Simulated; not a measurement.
# Metal on semiconductor: SiC/AlN/TiC, part 4 of 5

Is SiC/AlN/TiC a contact for electrons or for holes? The semiconductor is SiC zinc blende(111), undoped, with its far face capped by hydrogen, and the metal is TiC rock salt(111), with AlN wurtzite(0001) between them (whole bilayers). After relaxation the nearest pair at the metal is C–N at 2.32 Å, along the normal. The common net has a side of 3.097 Å, which strains the semiconductor by +0.0 %, the layer between by -1.1 % and the metal by +1.1 %, against typed lattice constants near PBE's. The first steps treat the bulk crystals alone.

PBE DFT, plane waves, PAW files (the session's first sound run).

So far. Step 4 (Relaxation): The largest force component on a free atom ends at 0.021 eV/Å. The work functions of the outer faces are 1.95 and 6.72 eV.

## 5. T(E) from the semiconductor into the metal, atomic planes in the barrier 8, gap between the electrodes 11.77 Å

This step: PBE DFT, plane waves, PAW files; ballistic transmission by layer matching between semi-infinite leads.

System of this step: SiC/AlN/TiC. The cell holds 49 atoms: 20 C, 10 Si, 4 N, 4 Al, 10 Ti and 1 H. Cell: a = 3.097 Å, b = 3.097 Å, c = 87.763 Å, α = 90.0°, β = 90.0°, γ = 120.0°. Regions: left electrode, 20 atoms (10 C and 10 Si); barrier, 8 atoms (4 N and 4 Al); right electrode, 20 atoms (10 C and 10 Ti). Vacuum lies along c.

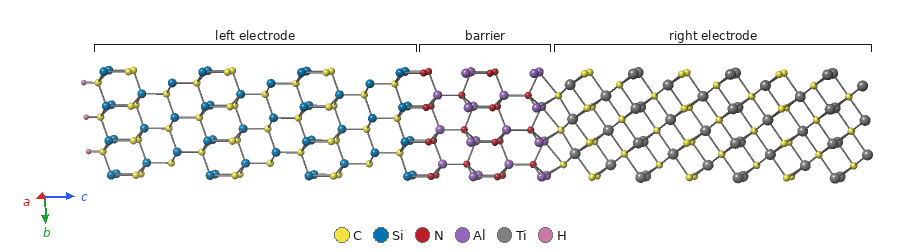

The cell of this step (carbon yellow, silicon blue, nitrogen red, aluminium purple, titanium grey, hydrogen pink). Bonds to atoms that aren't drawn are left out. 1×3×1 cells are drawn. Some periodic images of atoms are drawn too.

The semiconductor is one lead and the metal the other. The lead's open channels mark its band edges against the Fermi level.

Contents of input.yaml:

```yaml
crystal:
  lattice:
    - [3.097, 0.0, 0.0]
    - [-1.5485, 2.6820806755, 0.0]
    - [0.0, 0.0, 87.7627646637]
  atoms:
    - { symbol: C, position: [0.66666667, 0.33333333, 0.1720547439] }
    - { symbol: Si, position: [0.0, 0.0, 0.1792572214] }
    - { symbol: C, position: [0.0, 0.0, 0.2008673325] }
    - { symbol: Si, position: [0.33333333, 0.66666667, 0.20806981] }
    - { symbol: C, position: [0.33333333, 0.66666667, 0.2296799211] }
    - { symbol: Si, position: [0.66666667, 0.33333333, 0.2368823985] }
    - { symbol: C, position: [0.66666667, 0.33333333, 0.2584925097] }
    - { symbol: Si, position: [0.0, 0.0, 0.2656949871] }
    - { symbol: C, position: [0.0, 0.0, 0.2873050982] }
    - { symbol: Si, position: [0.33333333, 0.66666667, 0.2945075757] }
    - { symbol: C, position: [0.33333333, 0.66666667, 0.3161176868] }
    - { symbol: Si, position: [0.66666667, 0.33333333, 0.3233201643] }
    - { symbol: C, position: [0.66666667, 0.33333333, 0.3449302754] }
    - { symbol: Si, position: [0.0, 0.0, 0.3521327529] }
    - { symbol: C, position: [0.0, 0.0, 0.373742864] }
    - { symbol: Si, position: [0.33333333, 0.66666667, 0.3809453414] }
    - { symbol: C, position: [0.33333333, 0.66666667, 0.4025554526] }
    - { symbol: Si, position: [0.66666667, 0.33333333, 0.40975793] }
    - { symbol: C, position: [0.66666667, 0.33333333, 0.4315425334] }
    - { symbol: Si, position: [0.0, 0.0, 0.4382760096] }
    - { symbol: "N", position: [0.0, 0.0, 0.4588579956] }
    - { symbol: Al, position: [0.33333333, 0.66666667, 0.4667298854] }
    - { symbol: "N", position: [0.33333333, 0.66666667, 0.4878818493] }
    - { symbol: Al, position: [0.0, 0.0, 0.4957892248] }
    - { symbol: "N", position: [0.0, 0.0, 0.5169502883] }
    - { symbol: Al, position: [0.33333333, 0.66666667, 0.5248352118] }
    - { symbol: "N", position: [0.33333333, 0.66666667, 0.545960303] }
    - { symbol: Al, position: [0.0, 0.0, 0.5554711511] }
    - { symbol: C, position: [0.33333333, 0.66666667, 0.5724397047] }
    - { symbol: Ti, position: [0.66666667, 0.33333333, 0.5848077181] }
    - { symbol: C, position: [0.0, 0.0, 0.5996955752] }
    - { symbol: Ti, position: [0.33333333, 0.66666667, 0.6138593088] }
    - { symbol: C, position: [0.66666667, 0.33333333, 0.6280230423] }
    - { symbol: Ti, position: [0.0, 0.0, 0.6421867759] }
    - { symbol: C, position: [0.33333333, 0.66666667, 0.6563505094] }
    - { symbol: Ti, position: [0.66666667, 0.33333333, 0.6705142429] }
    - { symbol: C, position: [0.0, 0.0, 0.6846779765] }
    - { symbol: Ti, position: [0.33333333, 0.66666667, 0.69884171] }
    - { symbol: C, position: [0.66666667, 0.33333333, 0.7130054435] }
    - { symbol: Ti, position: [0.0, 0.0, 0.7271691771] }
    - { symbol: C, position: [0.33333333, 0.66666667, 0.7413329106] }
    - { symbol: Ti, position: [0.66666667, 0.33333333, 0.7554966441] }
    - { symbol: C, position: [0.0, 0.0, 0.7696603777] }
    - { symbol: Ti, position: [0.33333333, 0.66666667, 0.7838241112] }
    - { symbol: C, position: [0.66666667, 0.33333333, 0.7979878448] }
    - { symbol: Ti, position: [0.0, 0.0, 0.8121515783] }
    - { symbol: C, position: [0.33333333, 0.66666667, 0.8263153118] }
    - { symbol: Ti, position: [0.66666667, 0.33333333, 0.8404790454] }
    - { symbol: H, position: [0.66666667, 0.33333333, 0.1595209546] }
kpoints:
  mp_grid: { grid: [12, 12, 1] }
scf:
  occupations: { method: fermi_dirac, width: 0.1 }
  max_iter: 150
hamiltonian:
  xc: pbe
efield:
  axis: 3
  dipole_correction: true
output:
  transmission:
    kmesh: [18, 18]
    e_range: [-2.5, 2.5]
    de: 0.05
    leads: [[8, 10], [38, 40]]
  dos: { projected: true, e_range: [-6, 5], de: 0.05 }
  write_potential: true
  write_density: true
  volumetric_format: npy
```

Launch:

```bash
$ dft run input.yaml --threads 4 --pin off --max-ram 12288MiB --backend cpu --events-out ev --progress --plain --runs-dir out
```

Numbers of over 12 decimals in the logs are rounded to 6 here.

What it wrote:

```text
[...]
Crystal: 49 atoms, lattice volume = 728.993 Å³
Basis set: ecut = 420 eV, 14201 PW (Γ)
Bands: 186, of which v1, the nominal top of the filled ones, is band 137 counted from 1 (136 counted from 0)
Symmetry: 6 space group operations
[...]
k-points: 19 of 144 (time reversal used)
[...]
SCF iter   1: F=—  HF=-40102.634268 eV  |F-HF|=—  |Δ(HF+E_count)|=         —  Δρ=8.14e-3  dr2=5.40e1  ethr=1.77e-3  p=-0.057 e·Å  D=-1.40e-2 V/Å  ΔV_dip=1.23 eV  dr2_dipole=2.73e1  V_vac-E_F(+/−)=4.34/3.11 eV  ⟨swp⟩=9.2  Hψ=18221  notcnv=0  defer=165
[...]
SCF iter  30: F=-40102.339537 eV  HF=-40102.339537 eV  |F-HF|=3.17e-8  |Δ(HF+E_count)|=   2.20e-8  Δρ=1.64e-6  dr2=3.80e-8  ethr=3.66e-11  p=-0.076 e·Å  D=-1.89e-2 V/Å  ΔV_dip=1.66 eV  dr2_dipole=1.19e-10  V_vac-E_F(+/−)=4.53/2.87 eV  ⟨swp⟩=23.9  Hψ=23743  notcnv=0
SCF 1 converged in 30 iterations: F = -40102.339537 eV  dr2 = 3.80e-8
[...]
transmission: 243 of 2405 steps passed
transmission: 487 of 2405 steps passed
[...]
transmission: 2405 of 2405 steps passed
WARN: The output density's exchange-correlation potential varies sharply where the density is thin. Do not read a vacuum level from v_tot or v_xc, or from such a field of the output density. On a cell that repeats whose density bears no net charge and no dipole along the vacuum's axis use v_es (v_loc + v_h of the components); under efield.dipole_correction with no amplitude use v_es + v_field, which holds any externa [...]
SCF converged after 30 iterations
Free energy (F): -40102.339537 eV
[...]
Internal energy: -40102.016974 eV  (E = F + TS)
E sigma→0 (E₀):  -40102.178256 eV
Entropy (-TS):   -0.322564 eV (-6.583 meV/atom)
Fermi energy:    7.211318 eV
Dipole field:    D = -0.018899 V/Å  (p = -0.076137 e·Å, saw-weighted, corrected)
Work function:   Φ+ = 4.5300 eV   Φ− = 2.8714 eV
[...]
--- Band table (eV; the first three rows and the last of 19) ---
  k-point 0: bands = [... 133 lower, 7.5268, 7.8235, 7.8569, 7.8569, 8.1874, 8.1874, 8.3078, 8.3078, ... 45 higher]
  k-point 1: bands = [... 133 lower, 7.2715, 7.3021, 7.5818, 7.6839, 7.8268, 8.0031, 8.0283, 8.2485, ... 45 higher]
  k-point 2: bands = [... 133 lower, 6.8303, 6.9406, 7.1106, 7.2071, 7.4445, 7.7465, 8.0099, 8.2536, ... 45 higher]
  k-point 18: bands = [... 133 lower, 5.0985, 5.3266, 7.1503, 7.2278, 7.5311, 9.0354, 9.1921, 9.4041, ... 45 higher]
--- Transmission ---
  basis      : 73 plane waves across, 65 finite elements along
  points     : 37, standing for a mesh of 18 x 18
  energies   : 101 from -2.500000 to 2.500000 eV about the Fermi level, 0.050000 eV apart; the leads are filled to 0.000000 eV, and channels, transmission and decay are at 0.000000 eV
  crystal 0  : C1Si1, at the sites [8, 10], period 2.5287 Å, over 22.76 Å; its Hamiltonian steps by up to 45.3 meV: too much for a lead, lay more layers or, if its atoms are ordered, name the step of that order
    offset         : up to 0.0000 Å between an atom of the period and one for which it stands
    channels       : 9.259259e-3 a spin
    conductance    : none, the energies end too early or step too widely for 300 K: set another output.transmission.e_range or a lower de, or, where they end at an eighth of basis.ecutwfc, a higher one
    slowest decay  : 0.0958 /Å at (0.4444, 0.0000)
  crystal 1  : Ti1C1, at the sites [38, 40], period 2.4861 Å, over 22.37 Å; its Hamiltonian steps by up to 10.1 meV
[...]
channels       : 3.981481e-1 a spin
[...]
slowest decay  : 0.0057 /Å at (0.1667, 0.0000)
  junction   : crystal 0 to crystal 1, 26.48 to 61.24 Å
    transmission   : 0.000000e0 a spin
[...]
```

Elapsed: 4.8 min, on 4 threads of Intel Xeon Platinum 8559C (Emerald Rapids), shared host; peak memory 4.6 GiB.

Reading the cycles: dr2 is the Hartree energy of the density residual (eV), the measure of convergence; HF is the Harris–Foulkes estimate of the energy, which meets the free energy F at convergence.

This step gave:

```
free energy                                         : -40102.3395 eV
Fermi energy                                        : 7.211 eV
level to which the leads are filled                 : 0 eV from the Fermi level
transmission at the Fermi level (a spin, zone mean) : 0
channels of the lower lead                          : 0.009259
channels of the upper lead                          : 0.3981
potential step in the lower lead                    : 45.3 meV
potential step in the upper lead                    : 10.1 meV
work function, upper face                           : 4.530 eV
work function, lower face                           : 2.871 eV
dipole moment                                       : -0.07614 e·Å
dipole field                                        : -0.01890 V/Å
```

One spin. Transmission, zone mean against energy, zero at the Fermi level:

```csv
energy (eV),"transmission, zone mean"
-2.500,0.00401
-2.000,7.1e-4
-1.500,4.8e-5
-1.000,0
-0.500,0
0.000,0
0.500,2.7e-4
1.000,5.0e-4
1.500,0.00120
2.000,0.00409
2.500,0.0460
```

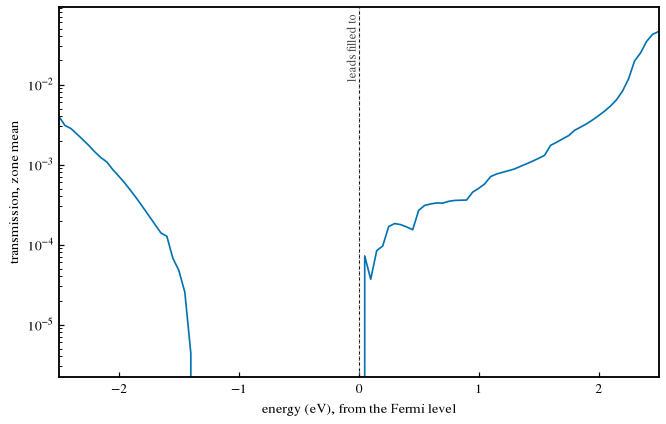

Transmission, zone mean against energy.

One spin. Table of open channels, zone mean by energy, zero at the Fermi level:

```csv
energy (eV),lower lead,upper lead
-2.5000,1.17,1.73
-2.2500,0.824,2.14
-2.0000,0.583,1.90
-1.7500,0.306,1.69
-1.5000,0.157,1.44
-1.2500,0,1.30
-1.0000,0,1.06
-0.7500,0,0.815
-0.5000,0,0.630
-0.2500,0,0.389
0.0000,0.00926,0.398
0.2500,0.0648,0.407
0.5000,0.120,0.593
0.7500,0.176,0.827
1.0000,0.213,0.910
1.2500,0.306,1.11
1.5000,0.343,1.23
1.7500,0.472,1.30
2.0000,0.602,1.38
2.2500,0.639,1.65
2.5000,0.806,1.78
```

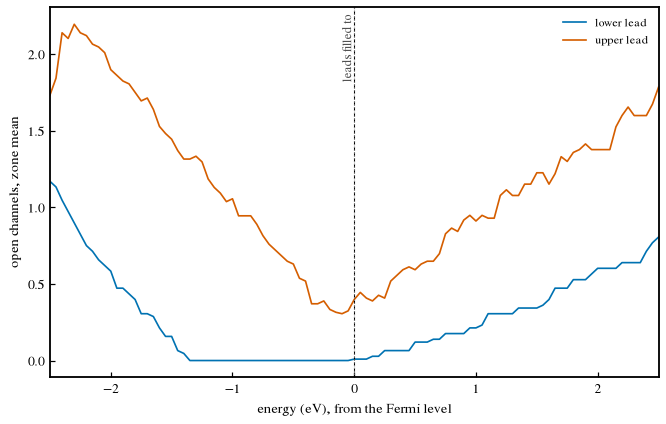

Open channels, zone mean against energy.

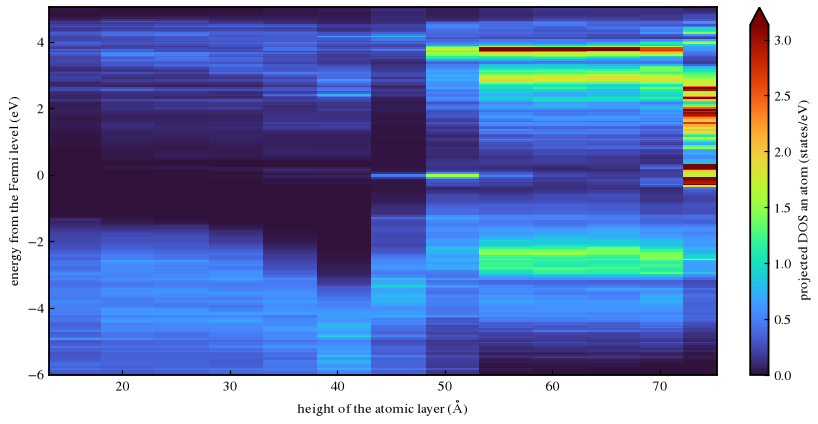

Projected DOS an atom over height of the atomic layer and energy from the Fermi level. Layers: H C Si C Si C Si C Si C Si C Si C Si C Si C Si C Si N Al N Al N Al N Al C Ti C Ti C Ti C Ti C Ti C Ti C Ti C Ti C Ti C Ti; projections on atoms miss part of the total, and the computed bands can run out at the top of the range; a column is the mean of 4 neighbouring layers, the last of those left over.

The semiconductor's channels close between -1.40 and +0.00 eV. In the worse lead the potential repeats within 45 meV, which the program flags as too much for a lead, so a field runs through the lead, as a polar stacking gives, or the lead is short.

(Part 4 of 5 ends here.)

[Logs are printed without paths, hosts, clocks, repeated set-up lines and the standing remarks that a program may print on its own settings, such as how far it seeks lower states.]

[Hosts, paths, dates, database ids (printed as entryN), source tags and the programs' standing remarks are cut or masked in the printed files.]
